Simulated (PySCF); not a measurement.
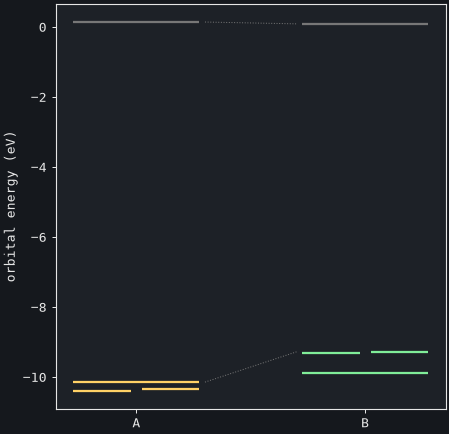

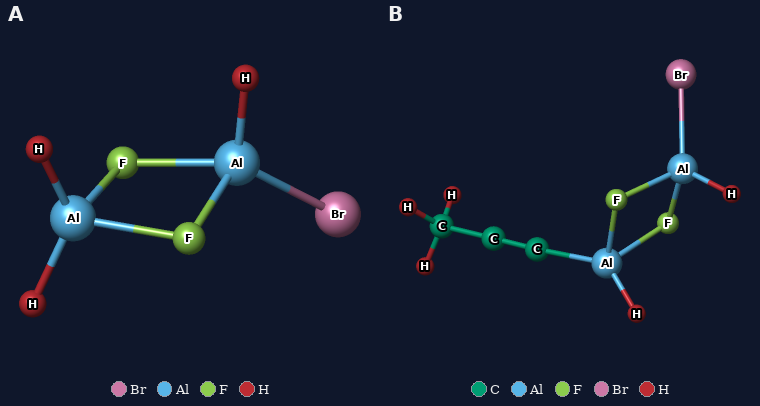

Related molecules: A is Al₂H₃BrF₂, SMILES [Br][AlH-]1[F+][AlH2-][F+]1, singlet; B is C₃H₅Al₂BrF₂, SMILES CC#[C][Al@H-]1[F+][Al@@H-]([Br])[F+]1, singlet. Frontier orbital energies, CAM-B3LYP/def2-SVPD in PySCF 2.14.0, at a GFN2-xTB geometry (no frequency check); drawn are at most three filled levels and, in grey, the LUMO with any level within 0.03 eV of it; dotted lines join the HOMOs and the LUMOs.

Question: What does the change do to the frontier levels?

Answer: From A to B the HOMO rises by 0.86 eV and the LUMO falls by 0.05 eV, so the separation goes from 10.29 to 9.37 eV.

Limits of at least one run: empty levels above zero depend strongly on the basis; spin-orbit coupling is left out, and with Br it can shift these levels and split any degenerate set; the tight-binding geometry is rougher than a DFT one and adds to the error.

Of two timed runs behind this (TDDFT CAM-B3LYP/def2-SVPD; inputs of 8 to 13 atoms), the shorter needed 40 s of wall time and the longer 2.1 min, on one thread of Arm Neoverse N1. The hosts were shared with other jobs, which can slow a run.
